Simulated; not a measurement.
## Electronic structure of C$_{2}$H$_{7}$BMg in real space

Input file:

```
crystal:
  periodic: [false, false, false]
  atoms:
    - {symbol: C, position_ang: [0.726716, -0.023147, -0.864522]}
    - {symbol: C, position_ang: [-1.651472, 0.056814, -2.227753]}
    - {symbol: B, position_ang: [-0.732883, -0.559822, -1.200923]}
    - {symbol: Mg, position_ang: [-2.610308, 1.285128, -0.716596]}
    - {symbol: H, position_ang: [1.458670, -0.834000, -1.084693]}
    - {symbol: H, position_ang: [1.041484, 0.869912, -1.444851]}
    - {symbol: H, position_ang: [0.867945, 0.192401, 0.218289]}
    - {symbol: H, position_ang: [-1.167994, -1.479967, -0.510118]}
    - {symbol: H, position_ang: [-2.537817, -0.504314, -2.591279]}
    - {symbol: H, position_ang: [-1.261443, 0.772638, -2.981120]}
    - {symbol: H, position_ang: [-3.471660, 2.313730, 0.328237]}
basis:
  gaussian:
    orbitals: def2-TZVPD
hamiltonian:
  xc: pbe0
output: {forces: true, orbitals: {seedname: orbitals}}
```

Run with:

```sh
dft run input.yaml --threads 2 --pin off --max-ram 4350MiB --events-out events.jsonl --progress --plain --runs-dir runs
```

Geometry: BLYP-D3(BJ)/def2-SVP.

All numbers below come from isolated molecule in a Gaussian basis; Kohn-Sham density functional theory, functional PBE0.

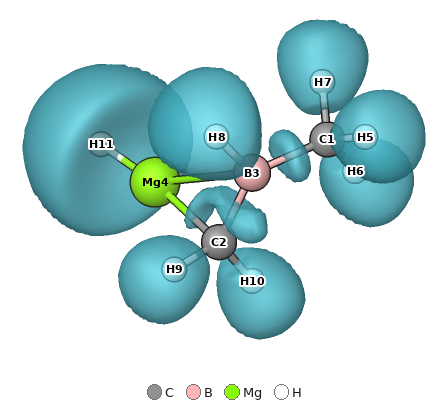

Figure 1. Isosurface of the ELF at 0.85 (cyan), seen at an oblique angle. Core shells and regions of very low density are left out.

Question: Describe the localisation domains.

Answer: At this value the surface marks out two regions between bonded B–C atoms (shared pairs) and seven regions around hydrogen nuclei. Along the contacts the grid gives the following. C–B (1.51 Å): the ELF peaks at about 0.95 between the atoms: a covalent bond. C–Mg (2.17 Å): the ELF peaks at about 0.85 in the valence shell of C, 0.9 Å from its nucleus, and is about 0.70 at the midpoint.

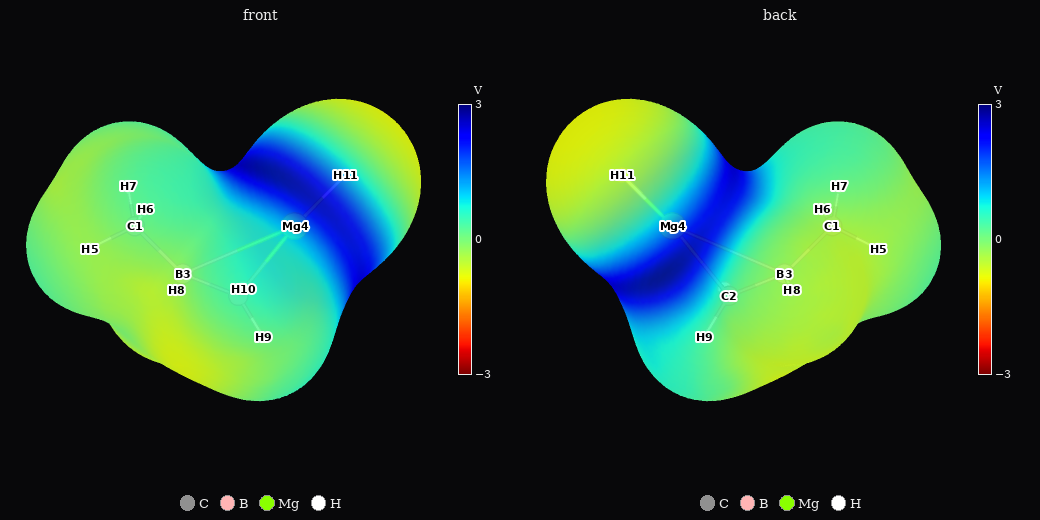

Figure 2. The molecular electrostatic potential painted on the density surface at 0.001 e/bohr³, seen from the front and from behind; the colour scale runs from red (negative) to blue (positive).

Question: Which sites attract a positive test charge, and which a negative one?

Answer: A positive charge is drawn to the negative regions and a negative charge to the positive ones. The most negative region (about −0.8 V) lies over H11, the most positive (about +2.8 V) over Mg4.

Question: How polar is the molecule by this calculation?

Answer: Its dipole moment is 1.16 D.

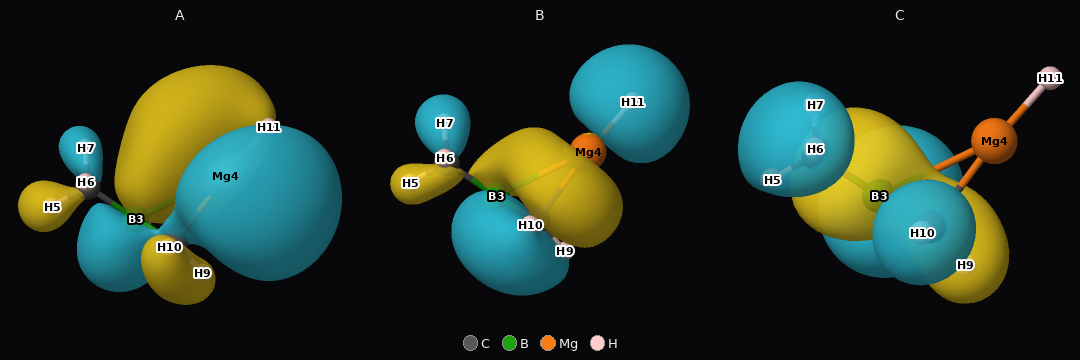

Figure 3. Three frontier orbitals at ±0.05 Å⁻³ᐟ² (yellow and cyan are the two phases), in no order.

Question: Which picture is the HOMO−1, the HOMO and the LUMO?

Answer: C is the HOMO−1 (−8.34 eV). Its weight (Hirshfeld) is mainly on B3 (about 30 %), H8 (about 25 %), C1 (about 20 %) and C2 (about 10 %). B is the HOMO (−7.07 eV). It lies mainly on C2 (about 40 %), H11 (about 20 %), Mg4 (about 20 %) and B3 (about 15 %). A is the LUMO (−0.98 eV). It lies mainly on Mg4 (about 55 %), B3 (about 15 %) and C2 (about 10 %).

Question: What is the HOMO–LUMO gap?

Answer: 6.09 eV between the orbital energies.

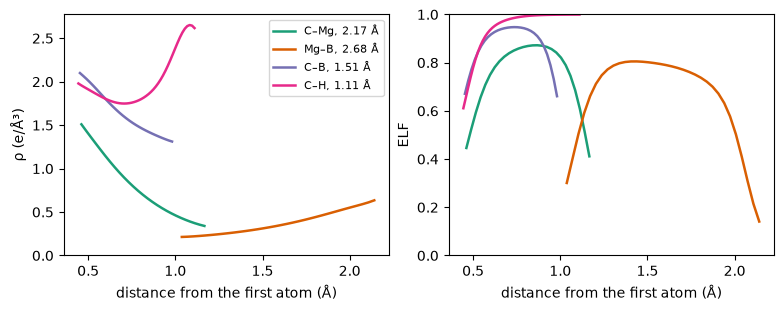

Figure 4. Electron density and electron localisation function along straight lines between neighbouring atoms. The curves leave out the atomic cores.

Question: What can be read from the curves?

Answer: C–Mg (2.17 Å): ρ at the midpoint is about 0.39 e/Å³; the ELF peaks at about 0.85 in the valence shell of C, 0.9 Å from its nucleus, and is about 0.70 at the midpoint.
Mg–B (2.68 Å): the density is about 0.26 e/Å³ at the midpoint; the ELF peaks at about 0.80 in the valence shell of B, 1.2 Å from its nucleus, and is about 0.80 at the midpoint.
C–B (1.51 Å): ρ is about 1.5 e/Å³ halfway; the ELF peaks at about 0.95 between the atoms (a covalent bond).
C–H (1.11 Å): the density is about 1.8 e/Å³ at the midpoint; the ELF climbs to about 1 towards the hydrogen, as it does in any bond to H (a covalent bond by its length).

Run time: the run behind this (11 atoms in its input) took 5.7 s on 2 threads of Arm Neoverse V1. The host was shared, so the time is rough. The program was a development build.
